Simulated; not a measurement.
# Calculations on C2H5ClF2Si

**1. Relaxation**

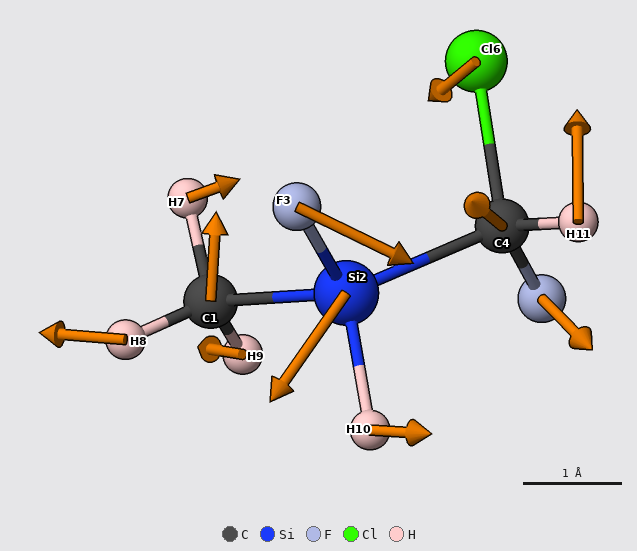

A relaxation of C2H5ClF2Si. The starting structure is drawn; orange arrows show the displacements, magnified 20 times. The two geometries are superimposed by the best rigid fit.

A ball-and-stick model, seen from a free direction.

The run was meant to prepare an end point of a later path (torsion) calculation, from a guessed geometry; whether the relaxed structure still is that end point isn't judged here.

These are results of RHF/def2-SVP, not measurements. Settings: no spin polarisation; force threshold 0.015 eV/Å; at most 40 steps.

> What did the optimiser do to the structure, and how much energy did it gain?

Over 5 geometry steps the energy falls by 36.2 kJ/mol. The largest force component goes from 3.9 to 0.013 eV/Å. The largest moves after the best rigid fit, 0.070 Å, are those of Si and C and H atoms. Largest moves by element: Si 0.070 Å, C 0.069 Å, H 0.069 Å, F 0.067 Å, Cl 0.044 Å. Among the contacts that change: C–F 1.292 → 1.354 Å, C–H 1.146 → 1.087 Å, C–H 1.045 → 1.092 Å, C–H 1.128 → 1.091 Å. Among the angles between lasting bonds that change: Si–C–H 107.6° → 114.1°, C–Si–H 107.3° → 113.4°, F–Si–C 111.8° → 105.7°.

**2. Relaxation**

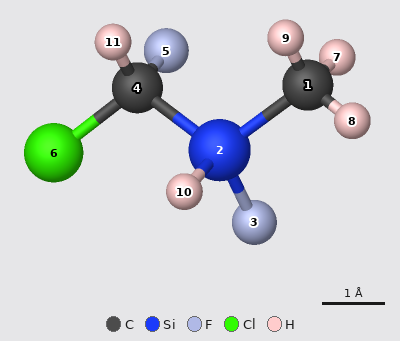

Starting structure of C₂H₅ClF₂Si. A ball-and-stick model, seen at a tilt.

The run was meant to prepare an end point of a later path (torsion) calculation, from a guessed geometry; whether the relaxed structure still is that end point isn't judged here.

These are results of RHF/def2-SVP, not measurements.

The input:
```yaml
crystal:
  periodic: [false, false, false]
  atoms:
    - { symbol: C, position_ang: [0.2801, -1.2356, -0.9877] }
    - { symbol: Si, position_ang: [-0.5207, -0.3045, 0.4405] }
    - { symbol: F, position_ang: [-2.131, -0.1753, 0.1602] }
    - { symbol: C, position_ang: [0.276, 1.379, 0.7277] }
    - { symbol: F, position_ang: [0.16271, 2.11961, -0.32506] }
    - { symbol: Cl, position_ang: [-0.46982, 2.15373, 2.15427] }
    - { symbol: H, position_ang: [0.0963, -0.642, -1.9295] }
    - { symbol: H, position_ang: [-0.1695, -2.1688, -1.1229] }
    - { symbol: H, position_ang: [1.3146, -1.2987, -0.8251] }
    - { symbol: H, position_ang: [-0.3541, -1.1501, 1.6779] }
    - { symbol: H, position_ang: [1.37665, 1.20142, 0.99286] }
basis:
  gaussian: { orbitals: def2-SVP }
hamiltonian:
  xc: hf
relax:
  f_tol: 0.015
  max_steps: 40
```

Launched with:
```bash
dft run input.yaml --threads 2 --pin off --max-ram 3072MiB --backend cpu --events-out ev --progress --plain --runs-dir out
```

> Predict the outcome.

The atom that moves furthest after the best rigid fit is Cl6 (0.14 Å). By element the largest moves are Cl 0.14 Å, H 0.12 Å, F 0.11 Å, Si 0.10 Å, C 0.06 Å. Near-neighbour distances that change, for instance: C4–F5 1.292 → 1.352 Å, C4–H11 1.146 → 1.088 Å, C1–H8 1.045 → 1.092 Å, C1–H9 1.049 → 1.093 Å. Bond angles that change, for instance: C1–Si2–H10 107.3° → 113.9°, Si2–C4–H11 107.6° → 112.8°, H8–C1–H9 113.0° → 108.0°. Over 6 geometry steps the energy falls by 34.4 kJ/mol. The largest force component goes from 3.3 to 0.0089 eV/Å.

Final geometry:

```xyz
11

C     0.2510   -1.1948   -1.0125
Si   -0.4958   -0.3895    0.4897
F    -2.0708   -0.1752    0.2425
C     0.2862    1.3327    0.7560
F     0.2210    2.0549   -0.3848
Cl   -0.5517    2.2177    2.0614
H     0.1338   -0.5504   -1.8859
H    -0.2373   -2.1485   -1.2229
H     1.3173   -1.3856   -0.8681
H    -0.3227   -1.1630    1.7299
H     1.3302    1.2805    1.0579
```

The end point in the same view:

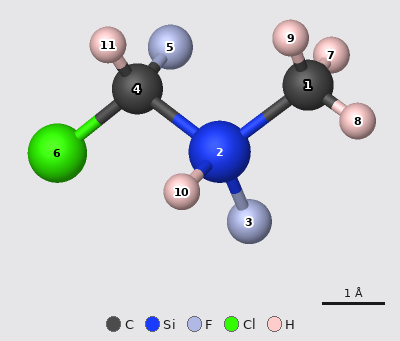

**3. Path**

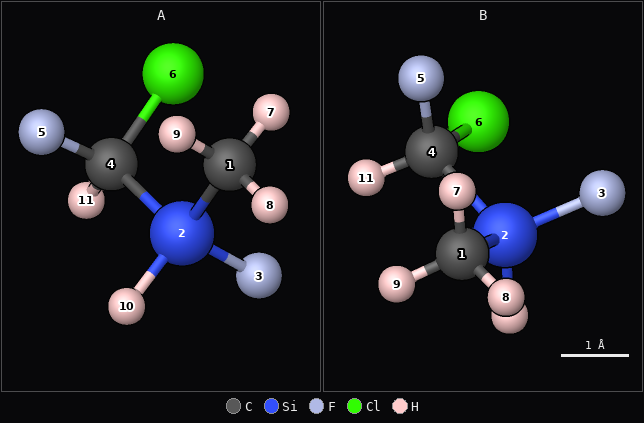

The two relaxed end points of a path for C$_{2}$H$_{5}$ClF$_{2}$Si. The picture is a ball-and-stick view, seen from a free direction.

Level of theory: RHF/def2-SVP.

Input file:
```yaml
crystal:
  periodic: [false, false, false]
  atoms:
    - { symbol: C, position_ang: [0.260246, -1.201651, -1.01277] }
    - { symbol: Si, position_ang: [-0.519187, -0.372715, 0.454349] }
    - { symbol: F, position_ang: [-2.097526, -0.151741, 0.213902] }
    - { symbol: C, position_ang: [0.208903, 1.370589, 0.739599] }
    - { symbol: F, position_ang: [1.521539, 1.242787, 1.046398] }
    - { symbol: Cl, position_ang: [0.051779, 2.379233, -0.727517] }
    - { symbol: H, position_ang: [0.101485, -0.615424, -1.918902] }
    - { symbol: H, position_ang: [-0.164368, -2.19627, -1.163505] }
    - { symbol: H, position_ang: [1.336081, -1.30978, -0.857714] }
    - { symbol: H, position_ang: [-0.361082, -1.130157, 1.708298] }
    - { symbol: H, position_ang: [-0.27237, 1.92803, 1.538463] }
basis:
  gaussian: { orbitals: def2-SVP }
hamiltonian:
  xc: hf
neb:
  order_check: false
  images: 9
  f_tol: 0.05
  max_iterations: 60
  initial_path: idpp
  final_atoms:
    - { symbol: C, position_ang: [0.39387197, -1.36570136, -0.8222991] }
    - { symbol: Si, position_ang: [-0.61922038, -0.26532328, 0.28464826] }
    - { symbol: F, position_ang: [-2.01511758, 0.0684674, -0.44181558] }
    - { symbol: C, position_ang: [0.29534688, 1.38799294, 0.56471351] }
    - { symbol: F, position_ang: [0.65513487, 1.92774167, -0.62123525] }
    - { symbol: Cl, position_ang: [-0.73789223, 2.54571293, 1.44872884] }
    - { symbol: H, position_ang: [0.61855992, -0.8558282, -1.76108637] }
    - { symbol: H, position_ang: [-0.14751179, -2.28542427, -1.05347742] }
    - { symbol: H, position_ang: [1.3388384, -1.64022358, -0.34688519] }
    - { symbol: H, position_ang: [-0.91152657, -0.85102398, 1.60286386] }
    - { symbol: H, position_ang: [1.19501652, 1.27651073, 1.16644544] }
```

Launched with:
```bash
dft run input.yaml --threads 2 --pin off --max-ram 3072MiB --backend cpu --events-out ev --progress --plain --runs-dir out
```

Question: Predict the minimum-energy path and its barrier.

Answer: The energy climbs by 13.8 kJ/mol to image 5 and then falls by 7.5 kJ/mol, so the end point sits at +6.2 kJ/mol. The motion is a rotation about the Si2–C4 bond by about 115°. No bond forms or breaks between the ends. Bond angles that change up to the highest image, for instance: F3–Si2–C4 105.7° → 108.9°. The band converged in 5 iterations. The largest component of the band force went from 3.2 to 0.043 eV/Å. The climbing image converged on the top of the path. Its vibrational analysis gives one imaginary mode (54i cm⁻¹), as a transition state must have.

Energies of the converged images:

| image | path (Å) | E (kJ/mol) |
| --- | --- | --- |
| 0 | 0.00 | 0.0 |
| 1 | 0.45 | 1.3 |
| 2 | 0.90 | 4.7 |
| 3 | 1.36 | 9.1 |
| 4 | 1.81 | 12.5 |
| 5 | 2.26 | 13.8 |
| 6 | 2.63 | 13.0 |
| 7 | 3.00 | 11.1 |
| 8 | 3.37 | 8.7 |
| 9 | 3.75 | 6.9 |
| 10 | 4.12 | 6.2 |

The geometry at the top of the path:

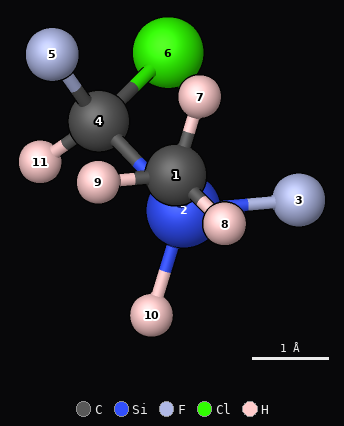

Timing: 4 timed runs behind this needed 19 s to 1.9 min of wall time each, on 2 threads of Intel Xeon Platinum 8375C (Ice Lake). The hosts were shared with other jobs. The program was a development build.
